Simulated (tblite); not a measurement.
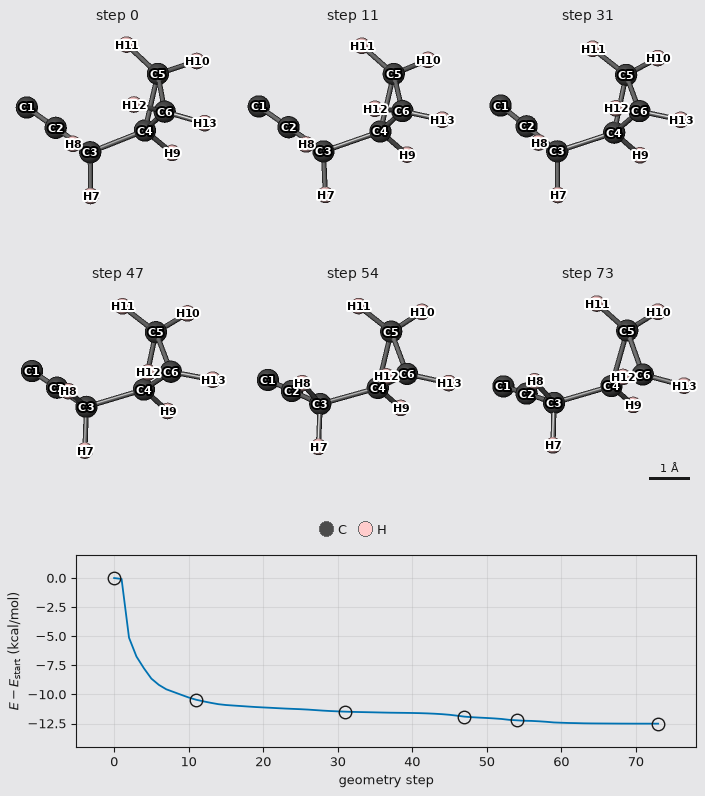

Frames of a relaxation of C₆H₇ (charge −1), marked on the history of the run. The picture is a ball-and-stick view, seen at a tilt.

All numbers below come from GFN2-xTB geometry optimisation, gas phase (tblite 0.8.0). 

What happens along the run?

The energy falls by 12.5 kcal/mol in 73 geometry steps. The largest move after the best rigid fit is that of C1, 0.79 Å. By element the largest moves are C 0.79 Å, H 0.62 Å. Among the contacts that change: C2–C3 1.456 → 1.494 Å, C1–C2 1.191 → 1.228 Å, C4–C6 1.539 → 1.507 Å, C5–H10 1.106 → 1.083 Å. Among the angles between lasting bonds that change: C3–C4–C6 109.8° → 121.9°, C5–C6–H12 110.6° → 117.8°, H12–C6–H13 119.7° → 113.2°. Groups turn about C3–C4 by about 30°. The run took 0.48 s on 1 thread of Arm Neoverse N1 (shared host). From step 0 to 11: H12 moves most (0.20 Å), energy −10.5 kcal/mol. From step 11 to 31: C1 moves most (0.22 Å), energy −1.02 kcal/mol. From step 31 to 47: C1 moves most (0.25 Å), energy −0.43 kcal/mol. From step 47 to 54: C1 moves most (0.26 Å), energy −0.32 kcal/mol. From step 54 to 73: C1 moves most (0.17 Å), energy −0.29 kcal/mol.

| step | E − E(0), kcal/mol |
| --- | --- |
| 0 | 0.00 |
| 1 | -0.08 |
| 2 | -5.13 |
| 3 | -6.75 |
| 4 | -7.75 |
| 5 | -8.64 |
| 6 | -9.18 |
| 7 | -9.56 |
| 8 | -9.79 |
| 9 | -10.03 |
| 10 | -10.26 |
| 13 | -10.73 |
| 17 | -11.00 |
| 20 | -11.12 |
| 23 | -11.22 |
| 27 | -11.35 |
| 30 | -11.46 |
| 33 | -11.52 |
| 37 | -11.57 |
| 40 | -11.59 |
| 43 | -11.66 |
| 46 | -11.82 |
| 50 | -12.02 |
| 53 | -12.18 |
| 56 | -12.28 |
| 60 | -12.43 |
| 63 | -12.48 |
| 66 | -12.50 |
| 70 | -12.51 |
| 73 | -12.51 |
